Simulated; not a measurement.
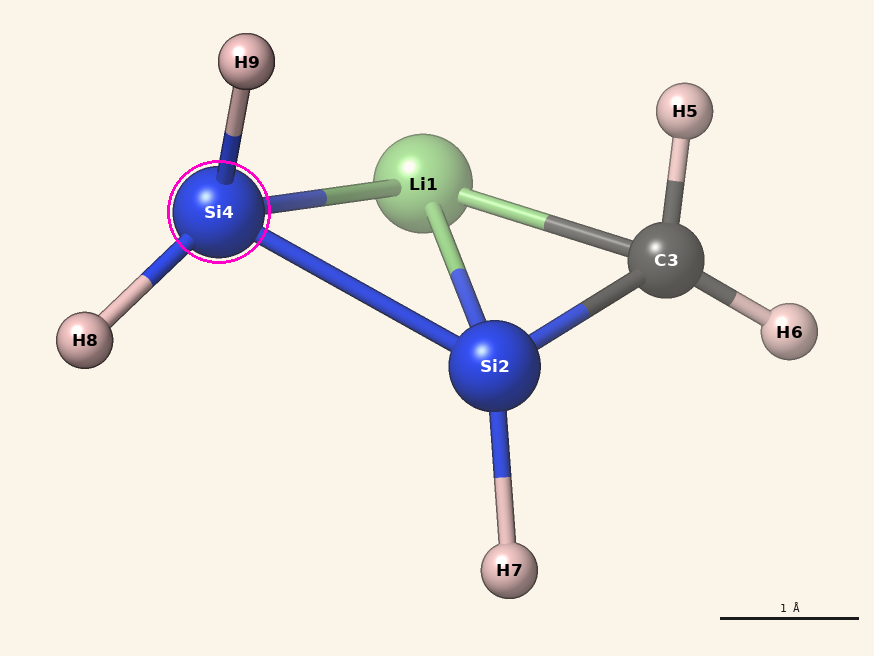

Orthographic view. Depth is shown by fading: the farther an atom, the more it takes the colour of the background. Computed geometry: PBE0-D4/def2-TZVP optimisation. No frequency run is at hand to confirm it as a minimum.

> Which atoms are bonded to the circled atom?

The circled atom is Si4; it is bonded to Li1, Si2, H8, H9.

> Which atom is farthest from the viewer?

Li1, 1.7 Å behind the mean position.

> Which two atoms are farthest apart in space?

H6 and H8, 5.47 Å.

Run time: the PBE0-D4/def2-TZVP run behind this (9 atoms in its input) needed 43 s on 2 threads of Arm Neoverse V1. The host was shared, so the time is rough. The program was a development build.
